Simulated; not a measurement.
# States layer by layer in F/Hf(0001)

The density of states of F/Hf(0001), projected onto the atoms of each layer (PBE, 6 × 6 k-points in the plane). Symbols along the top name the layers, the dashed line is the Fermi level. The brightest or darkest 1 % of values share one colour.

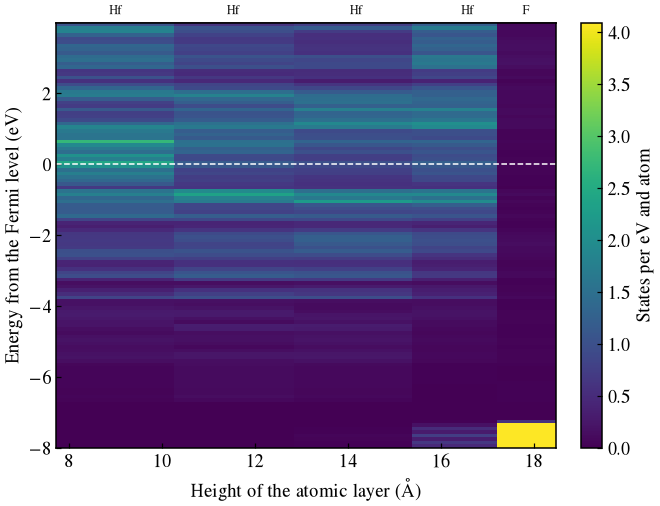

Within 1 eV of the Fermi level the Hf layer at 9.0 Å has the most states, 1.68 per eV and atom, and the F layer at 17.8 Å the fewest, 0.04. There is one F atom to 17.7 Å² of surface. F sits on the upper face alone, in fcc hollows; whether it would rather sit elsewhere isn't told here. The lower face is bare. Spin–orbit coupling is left out.

Unless a measurement is named, the values are calculated.

The run (relaxation of atoms and DOS, PBE, Hf8F, 18 atoms, k-mesh 6×6×1, cutoff 420 eV) took 16 min on 4 threads of Arm Neoverse V1, shared host.
